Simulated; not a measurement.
# FH₂OPSi: what the fields show

The calculation's input:

```
crystal:
  periodic: [false, false, false]
  atoms:
    - {symbol: F, position_ang: [-2.030271, -0.732542, 0.058063]}
    - {symbol: Si, position_ang: [-1.539371, 0.208812, -1.161098]}
    - {symbol: O, position_ang: [-0.051042, 0.660816, -0.657271]}
    - {symbol: P, position_ang: [0.954839, 0.529278, 0.656882]}
    - {symbol: H, position_ang: [2.099492, 0.050620, -0.040442]}
    - {symbol: H, position_ang: [0.608554, -0.780984, 1.097764]}
basis:
  gaussian: {orbitals: def2-TZVPP}
hamiltonian: {xc: pbe0, dispersion: d4}
output: {orbitals: {seedname: orbitals}}
```

Run with:

```sh
dft run in.yaml --threads 2 --pin off --events-out ev --progress --plain --max-ram 4352MiB
```

Geometry: PBE0-D4/def2-TZVP.

These are results of an electronic-structure code, RKS PBE0-D4/def2-TZVPP, not measurements.

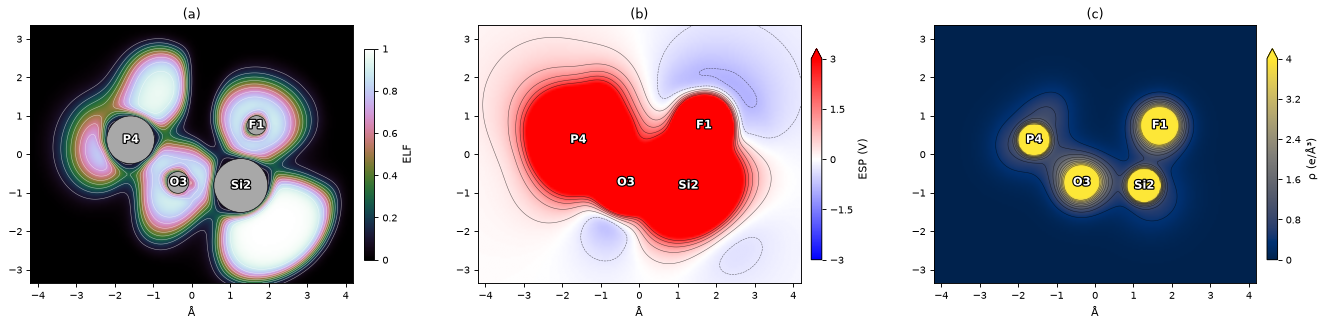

Figure 1. (a) ELF; (b) molecular electrostatic potential; (c) total electron density on the plane of atoms F1, Si2 and O3. Grey discs cover the atomic cores in the ELF map.

Question: What does the map show?

Answer:
- The section cuts through F, Si, O and P sites.
- Si–F (1.62 Å): ρ at the midpoint is about 1.1 e/Å³; the ELF peaks at about 0.85 in the valence shell of F, 0.5 Å from its nucleus, and is about 0.50 at the midpoint.
- Si–O (1.64 Å): ρ at the midpoint is about 1.1 e/Å³; the ELF peaks at about 0.85 between the atoms; a shared but strongly polarised pair.
- P–O (1.66 Å): ρ is about 1.3 e/Å³ halfway; the ELF peaks at about 0.85 between the atoms: a shared but strongly polarised pair.
- The ELF also peaks beside Si2, O3 and F1, away from the bonds: lone-pair regions.
- In this plane, outside the dense part of the molecule, the potential is most negative (−0.9 V) near F1.

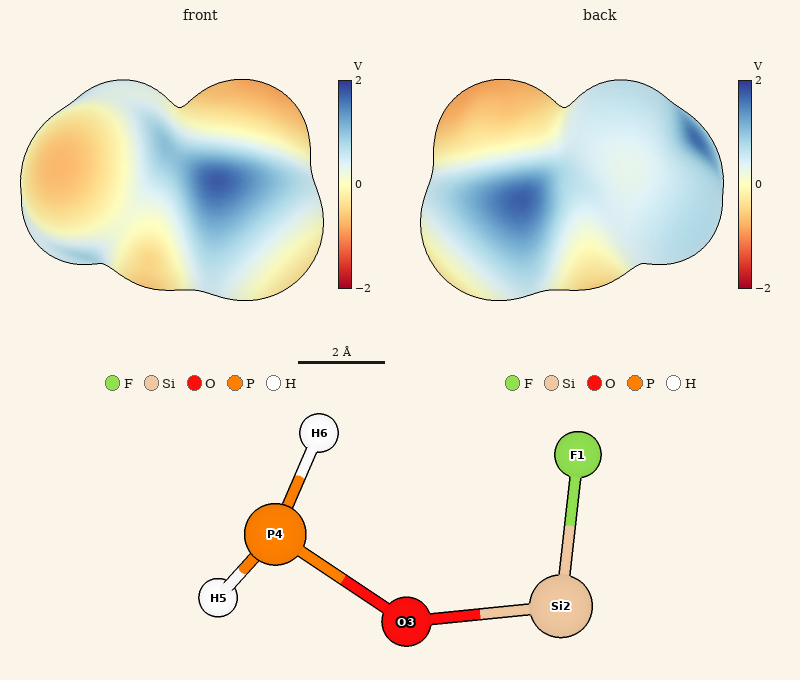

Figure 2. The electrostatic potential painted on the density surface at 0.002 e/bohr³, seen from the front and from behind; the colour scale runs from red (negative) to blue (positive). The bare structure is drawn below in the same view.

Question: Where is the surface potential most negative and most positive?

Answer: The most negative region (about −0.8 V) lies over F1, the most positive (about +1.7 V) over Si2.

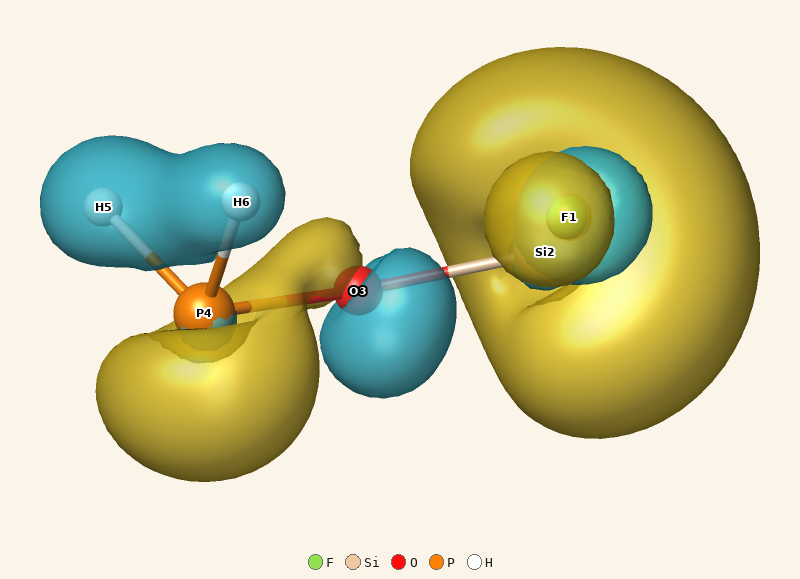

Figure 3. The HOMO−1 at ±0.1 Å⁻³ᐟ² (yellow and cyan are the two phases), seen from one side.

Question: Where does this orbital lie, and at what energy?

Answer: Its weight (Hirshfeld) is mainly on Si2 (about 65 %), P4 (about 15 %), O3 (about 10 %) and F1 (about 10 %). Its energy is −7.96 eV.

Run time: the PBE0-D4/def2-TZVPP single point behind this (6 atoms in its input) took 2.6 s of wall time on 2 threads of Arm Neoverse V1. The host was shared, and the program was a development build.
